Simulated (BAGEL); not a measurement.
# C3H4FS− (SMILES C/C=C(/F)[S-]) at 5 levels

Aim: a comparison of 5 runs (HF/STO-3G, HF/6-31G*, B3LYP/6-31G*, PBE0/6-31G*, RI-MP2/6-31G*) of C3H4FS−. 

Program for the calculation: BAGEL 1.2.2.

2 further runs of the same task are left out: 2 set aside as unsound or not needed.

## 1. The molecule

The species is C3H4FS− (9 atoms), meant as a singlet with charge -1. SMILES: `C/C=C(/F)[S-]`. One bond was lengthened or shortened from a relaxed shape.

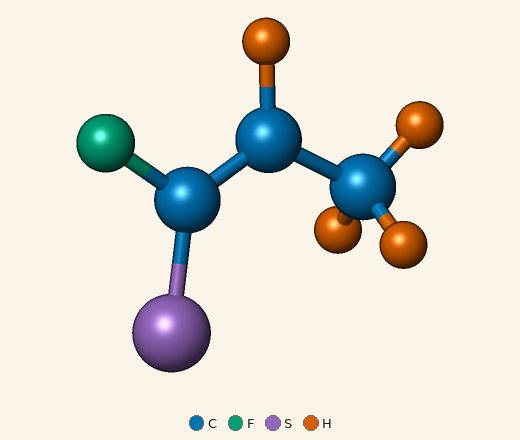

Viewed from a chosen angle; carbon blue, fluorine teal, sulfur purple, hydrogen orange.

## 2. A single-point energy at HF/STO-3G (density fitting with qzvpp-jkfit) (run 1)

Contents of calc.json:

```json
{ "bagel" : [

{
  "title" : "molecule",
  "basis" : "sto-3g",
  "df_basis" : "qzvpp-jkfit",
  "angstrom" : "true",
  "geometry" : [
    { "atom" : "C", "xyz" : [      -0.824559,      -0.779144,      -0.400872 ] },
    { "atom" : "C", "xyz" : [       0.204621,      -0.030544,       0.388618 ] },
    { "atom" : "C", "xyz" : [       0.781441,       1.089426,      -0.075202 ] },
    { "atom" : "F", "xyz" : [       1.722161,       1.663906,       0.790418 ] },
    { "atom" : "S", "xyz" : [       0.522961,       1.879486,      -1.540052 ] },
    { "atom" : "H", "xyz" : [      -1.164789,      -1.661784,       0.141808 ] },
    { "atom" : "H", "xyz" : [      -0.419829,      -1.094644,      -1.365742 ] },
    { "atom" : "H", "xyz" : [      -1.687959,      -0.144214,      -0.615182 ] },
    { "atom" : "H", "xyz" : [       0.528290,      -0.467070,       1.508200 ] }
  ]
},

{
  "title" : "hf",
  "charge" : -1
},

{
  "title" : "print",
  "file" : "orbitals.molden",
  "orbitals" : "true"
}

]}
```

Run with:

```sh
$ BAGEL_NUM_THREADS=1 BAGEL calc.json > calc.out
```

The log of the run:

```text
* using 1 threads per process

  ===============================================================
  ===============================================================

  *** Geometry ***

  { "atom" : "C", "xyz" : [     -1.558191,     -1.472369,     -0.757538 ] },
  { "atom" : "C", "xyz" : [      0.386678,     -0.057720,      0.734382 ] },
  { "atom" : "C", "xyz" : [      1.476709,      2.058717,     -0.142111 ] },
  { "atom" : "F", "xyz" : [      3.254413,      3.144327,      1.493674 ] },
  { "atom" : "S", "xyz" : [      0.988253,      3.551714,     -2.910276 ] },
  { "atom" : "H", "xyz" : [     -2.201132,     -3.140317,      0.267978 ] },
  { "atom" : "H", "xyz" : [     -0.793362,     -2.068577,     -2.580878 ] },
  { "atom" : "H", "xyz" : [     -3.189780,     -0.272525,     -1.162525 ] },
  { "atom" : "H", "xyz" : [      0.998323,     -0.882634,      2.850085 ] },

  Number of auxiliary basis functions:      502

  Since a DF basis is specified, we compute 2- and 3-index integrals:
    o Being stored without compression. Storage requirement is 0.004 GB

  Number of basis functions:       33
  Number of electrons      :       47

    * METHOD: MOLECULE                             0.21

  *** RHF ***

  === Nuclear Repulsion ===
   206.6431383225

      * DIIS with orbital gradients will be used.

  === RHF iteration (sto-3g) ===
      0       -605.44196259          0.01567253           0.03
      1       -605.53510933          0.00616415           0.03
      2       -605.54816545          0.00143771           0.03
      3       -605.54940582          0.00031927           0.03
      4       -605.54946217          0.00011182           0.03
      5       -605.54947033          0.00003010           0.03
      6       -605.54947093          0.00000727           0.03
      7       -605.54947097          0.00000248           0.03
      8       -605.54947098          0.00000065           0.03
      9       -605.54947098          0.00000019           0.03
     10       -605.54947098          0.00000008           0.03
     11       -605.54947098          0.00000003           0.03
     12       -605.54947098          0.00000001           0.03
    * SCF iteration converged.

    * Permanent dipole moment:
           (    0.181036,     0.650340,    -0.531813) a.u.

    * METHOD: HF                                   0.46

    * METHOD: PRINT                                0.00

  ===============================================================
```

It took 0.81 s on 1 thread of Arm Neoverse V1, shared host.

## 3. A single-point energy at HF/6-31G(d) (density fitting with qzvpp-jkfit, spherical functions) (run 2)

Contents of job.json:

```json
{ "bagel" : [

{
  "title" : "molecule",
  "basis" : "6-31gs.json",
  "df_basis" : "qzvpp-jkfit",
  "angstrom" : true,
  "geometry" : [
    { "atom" : "C", "xyz" : [      -0.824559,      -0.779144,      -0.400872 ] },
    { "atom" : "C", "xyz" : [       0.204621,      -0.030544,       0.388618 ] },
    { "atom" : "C", "xyz" : [       0.781441,       1.089426,      -0.075202 ] },
    { "atom" : "F", "xyz" : [       1.722161,       1.663906,       0.790418 ] },
    { "atom" : "S", "xyz" : [       0.522961,       1.879486,      -1.540052 ] },
    { "atom" : "H", "xyz" : [      -1.164789,      -1.661784,       0.141808 ] },
    { "atom" : "H", "xyz" : [      -0.419829,      -1.094644,      -1.365742 ] },
    { "atom" : "H", "xyz" : [      -1.687959,      -0.144214,      -0.615182 ] },
    { "atom" : "H", "xyz" : [       0.528290,      -0.467070,       1.508200 ] }
  ]
},

{ "title" : "hf", "charge" : -1 },

{ "title" : "print", "file" : "orbitals.molden", "orbitals" : true }

]}
```

The basis set 6-31G* is read from a file made from the Basis Set Exchange's data (not shown).

Run with:

```sh
$ BAGEL_NUM_THREADS=1 BAGEL job.json > job.out
```

The log of the run:

```text
* using 1 threads per process

  ===============================================================
  ===============================================================

  *** Geometry ***

  { "atom" : "C", "xyz" : [     -1.558191,     -1.472369,     -0.757538 ] },
  { "atom" : "C", "xyz" : [      0.386678,     -0.057720,      0.734382 ] },
  { "atom" : "C", "xyz" : [      1.476709,      2.058717,     -0.142111 ] },
  { "atom" : "F", "xyz" : [      3.254413,      3.144327,      1.493674 ] },
  { "atom" : "S", "xyz" : [      0.988253,      3.551714,     -2.910276 ] },
  { "atom" : "H", "xyz" : [     -2.201132,     -3.140317,      0.267978 ] },
  { "atom" : "H", "xyz" : [     -0.793362,     -2.068577,     -2.580878 ] },
  { "atom" : "H", "xyz" : [     -3.189780,     -0.272525,     -1.162525 ] },
  { "atom" : "H", "xyz" : [      0.998323,     -0.882634,      2.850085 ] },

  Number of auxiliary basis functions:      502

  Since a DF basis is specified, we compute 2- and 3-index integrals:
    o Being stored without compression. Storage requirement is 0.027 GB

  Number of basis functions:       82
  Number of electrons      :       47

    * METHOD: MOLECULE                             0.29

  *** RHF ***

  === Nuclear Repulsion ===
   206.6431383225

      * DIIS with orbital gradients will be used.

  === RHF iteration (6-31gs.json) ===
      0       -612.68986837          0.01594609           0.09
      1       -612.82358622          0.00806483           0.08
      2       -612.85483767          0.00180632           0.08
      3       -612.85713147          0.00055120           0.08
      4       -612.85733410          0.00012690           0.09
      5       -612.85735795          0.00004491           0.09
      6       -612.85736090          0.00001932           0.08
      7       -612.85736139          0.00000403           0.08
      8       -612.85736141          0.00000172           0.09
      9       -612.85736141          0.00000078           0.09
     10       -612.85736141          0.00000031           0.09
     11       -612.85736141          0.00000011           0.09
     12       -612.85736141          0.00000004           0.09
     13       -612.85736141          0.00000002           0.09
     14       -612.85736141          0.00000001           0.09
    * SCF iteration converged.

    * Permanent dipole moment:
           (    0.421194,     1.207967,    -0.843444) a.u.

    * METHOD: HF                                   1.49

    * METHOD: PRINT                                0.02

  ===============================================================
```

Run time: 1.9 s. Hardware: 1 thread of Arm Neoverse V1, shared host; peak memory 0.12 GiB.

Run 3 isn't shown in full; the table further down has it.

## 4. The energy at PBE0/6-31G(d) (density fitting with qzvpp-jkfit, spherical functions) (run 4)

Contents of input.json:

```json
{ "bagel": [

{
  "title": "molecule",
  "basis": "6-31gs.json",
  "df_basis": "qzvpp-jkfit",
  "angstrom": true,
  "geometry": [
    { "atom": "C", "xyz": [      -0.824559,      -0.779144,      -0.400872 ] },
    { "atom": "C", "xyz": [       0.204621,      -0.030544,       0.388618 ] },
    { "atom": "C", "xyz": [       0.781441,       1.089426,      -0.075202 ] },
    { "atom": "F", "xyz": [       1.722161,       1.663906,       0.790418 ] },
    { "atom": "S", "xyz": [       0.522961,       1.879486,      -1.540052 ] },
    { "atom": "H", "xyz": [      -1.164789,      -1.661784,       0.141808 ] },
    { "atom": "H", "xyz": [      -0.419829,      -1.094644,      -1.365742 ] },
    { "atom": "H", "xyz": [      -1.687959,      -0.144214,      -0.615182 ] },
    { "atom": "H", "xyz": [       0.528290,      -0.467070,       1.508200 ] }
  ]
},

{
  "title": "ks",
  "xc_func": "pbe0",
  "charge": -1
},

{
  "title": "print",
  "file": "orbitals.molden",
  "orbitals": true
}

]}
```

The basis set 6-31G* is read from a file made from the Basis Set Exchange's data (not shown).

Run with:

```sh
$ BAGEL_NUM_THREADS=1 BAGEL input.json > input.out
```

The log of the run:

```text
* using 1 threads per process

  ===============================================================
  ===============================================================

  *** Geometry ***

  { "atom" : "C", "xyz" : [     -1.558191,     -1.472369,     -0.757538 ] },
  { "atom" : "C", "xyz" : [      0.386678,     -0.057720,      0.734382 ] },
  { "atom" : "C", "xyz" : [      1.476709,      2.058717,     -0.142111 ] },
  { "atom" : "F", "xyz" : [      3.254413,      3.144327,      1.493674 ] },
  { "atom" : "S", "xyz" : [      0.988253,      3.551714,     -2.910276 ] },
  { "atom" : "H", "xyz" : [     -2.201132,     -3.140317,      0.267978 ] },
  { "atom" : "H", "xyz" : [     -0.793362,     -2.068577,     -2.580878 ] },
  { "atom" : "H", "xyz" : [     -3.189780,     -0.272525,     -1.162525 ] },
  { "atom" : "H", "xyz" : [      0.998323,     -0.882634,      2.850085 ] },

  Number of auxiliary basis functions:      502

  Since a DF basis is specified, we compute 2- and 3-index integrals:
    o Being stored without compression. Storage requirement is 0.027 GB

  Number of basis functions:       82
  Number of electrons      :       47

    * METHOD: MOLECULE                             0.29

  *** Kohn-Sham DFT ***

    * Removing 17125 points whose weight is below 1.00e-10
    * Grid points: 117029

  === Nuclear Repulsion ===
   206.6431383225

       - DIIS with orbital gradients will be used.

  === KS iteration (pbe0 / 6-31gs.json) ===
      0       -566.97958779          0.15854252           0.51
      1       -498.57944065          0.20134519           0.46
      2       -490.82207546          0.19798904           0.46
      3       -579.20013078          0.16064420           0.44
      4       -601.85958970          0.10092545           0.39
      5       -613.71646329          0.02987199           0.41
[... 15 lines of this table left out ...]
     21       -614.36608721          0.00000003           0.48
     22       -614.36608721          0.00000001           0.48
    * SCF iteration converged.

    * Permanent dipole moment:
           (    0.329143,     1.048281,    -0.794534) a.u.

    * METHOD: KS                                  10.80

    * METHOD: PRINT                                0.02

  ===============================================================
```

It took 11 s on 1 thread of Arm Neoverse V1, shared host; peak memory 0.47 GiB.

## 5. The energy at RI-MP2/6-31G(d) (density fitting with qzvpp-jkfit, spherical functions) (run 5)

Contents of calc.json:

```json
{ "bagel": [

{
  "title": "molecule",
  "basis": "6-31gs.json",
  "df_basis": "qzvpp-jkfit",
  "angstrom": "true",
  "geometry": [
    { "atom": "C", "xyz": [   -0.824559,   -0.779144,   -0.400872 ] },
    { "atom": "C", "xyz": [    0.204621,   -0.030544,    0.388618 ] },
    { "atom": "C", "xyz": [    0.781441,    1.089426,   -0.075202 ] },
    { "atom": "F", "xyz": [    1.722161,    1.663906,    0.790418 ] },
    { "atom": "S", "xyz": [    0.522961,    1.879486,   -1.540052 ] },
    { "atom": "H", "xyz": [   -1.164789,   -1.661784,    0.141808 ] },
    { "atom": "H", "xyz": [   -0.419829,   -1.094644,   -1.365742 ] },
    { "atom": "H", "xyz": [   -1.687959,   -0.144214,   -0.615182 ] },
    { "atom": "H", "xyz": [    0.528290,   -0.467070,    1.508200 ] }
  ]
},
{ "title": "hf", "charge": -1 },
{ "title": "mp2", "charge": -1, "ncore": 9 }

]}
```

The basis set 6-31G* is read from a file made from the Basis Set Exchange's data (not shown).

Run with:

```sh
$ BAGEL_NUM_THREADS=1 BAGEL calc.json > calc.out
```

The log of the run:

```text
* using 1 threads per process

  ===============================================================
  ===============================================================

  *** Geometry ***

  { "atom" : "C", "xyz" : [     -1.558191,     -1.472369,     -0.757538 ] },
  { "atom" : "C", "xyz" : [      0.386678,     -0.057720,      0.734382 ] },
  { "atom" : "C", "xyz" : [      1.476709,      2.058717,     -0.142111 ] },
[... 5 lines of this table left out ...]
  { "atom" : "H", "xyz" : [      0.998323,     -0.882634,      2.850085 ] },

  Number of auxiliary basis functions:      502

  Since a DF basis is specified, we compute 2- and 3-index integrals:
    o Being stored without compression. Storage requirement is 0.027 GB

  Number of basis functions:       82
  Number of electrons      :       47

    * METHOD: MOLECULE                             0.29

  *** RHF ***

  === Nuclear Repulsion ===
   206.6431383225

      * DIIS with orbital gradients will be used.

  === RHF iteration (6-31gs.json) ===
      0       -612.68986837          0.01594609           0.09
      1       -612.82358622          0.00806483           0.08
      2       -612.85483767          0.00180632           0.08
[... 11 lines of this table left out ...]
     14       -612.85736141          0.00000001           0.08
    * SCF iteration converged.

    * Permanent dipole moment:
           (    0.421194,     1.207967,    -0.843444) a.u.

    * METHOD: HF                                   1.44

  *** RHF ***

  === Nuclear Repulsion ===
   206.6431383225

      * DIIS with orbital gradients will be used.

  === RHF iteration (6-31gs.json) ===
      0       -612.85736141          0.00000000           0.08
    * SCF iteration converged.

    * Permanent dipole moment:
           (    0.421194,     1.207967,    -0.843444) a.u.

  === DF-MP2 calculation ===

    * freezing 9 orbitals
    * 3-index integral transformation done
    * assembly done

      MP2 correlation energy:   -0.6771604164      0.06

      MP2 total energy:       -613.5345218306

    * METHOD: MP2                                  0.24

  ===============================================================
```

Run time: 2.1 s. Hardware: 1 thread of Arm Neoverse V1, shared host; peak memory 0.12 GiB.

## 6. Overview of the runs

```tsv
run	level	frozen core orbitals	energy (Eh)	HOMO energy (eV)	LUMO energy (eV)	HOMO–LUMO gap (eV)	wall time
1	HF/STO-3G (density fitting with qzvpp-jkfit)	–	-605.549471	2.74	15.82	13.07	0.81 s
2	HF/6-31G* (density fitting with qzvpp-jkfit, spherical functions)	–	-612.857361	-2.30	10.14	12.44	1.9 s
3	B3LYP/6-31G* (density fitting with qzvpp-jkfit, spherical functions)	–	-614.756078	0.39	6.26	5.87	11 s
4	PBE0/6-31G* (density fitting with qzvpp-jkfit, spherical functions)	–	-614.366087	0.11	6.41	6.30	11 s
5	RI-MP2/6-31G* (density fitting with qzvpp-jkfit, spherical functions)	9	-613.534522	–	–	–	2.1 s
```

## 7. Outcome

| quantity | value |
| --- | --- |
| run 5: total energy | -613.53452 Eh |
| run 5: correlation energy (9 core orbitals frozen) | -677.2 mEh |

**Reading.** Over runs 1, 2, 3, 4 the HOMO–LUMO gap runs from 5.87 eV (B3LYP/6-31G*) to 13.07 eV (HF/STO-3G). The two ends differ in method and basis. The empty levels of an anion lie above zero and hang on the basis. Totals of different functionals can't be ranked against each other. In runs 1, 3, 4 the HOMO lies above zero, so the outermost electron may be held by the basis alone. In run 1 the basis is minimal, so the values are rough. All runs together took 28 s, the longest 11 s.
